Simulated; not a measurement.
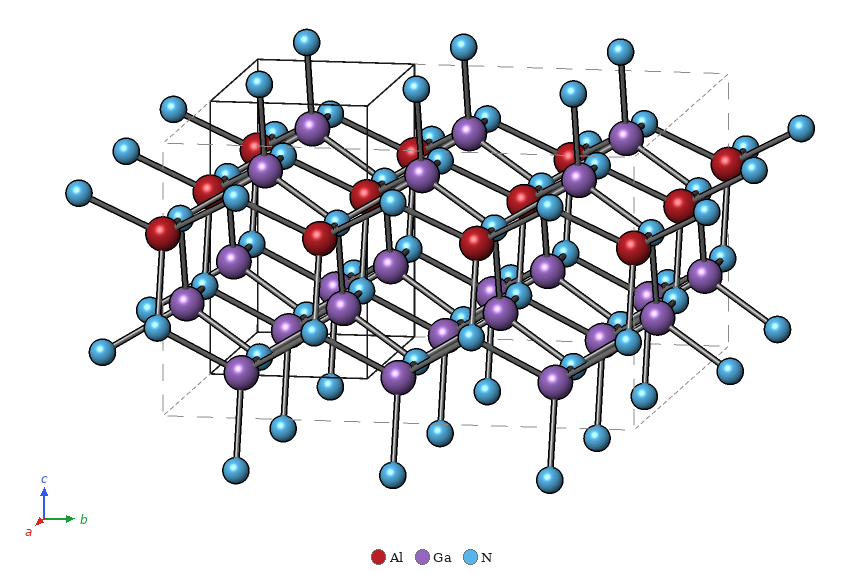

An orthographic ball-and-stick view of the structure, slightly off an axis. The solid frame is a single conventional unit cell within a 2×3×1 block. Some neighbours outside the box are added.

AlGa$_{3}$N$_{4}$, space group Pm (No. 6), a = 5.14 Å, b = 3.16 Å, c = 5.48 Å, α = 90.00°, β = 90.04°, γ = 90.00°.

Theory: difference of finished runs, DFT, PBE0, plane waves, PAW. Numerical settings: a cutoff energy of 420 eV.

**What is the electronic character?**

An insulator at this level, with a gap of 4.44 eV.

The model was built from a structure type filled with these elements by a generator (whether the compound takes this form wasn't checked). Earlier steps of the study may have refined or changed the cell and positions. An electronic-structure calculation with the program was run on it.
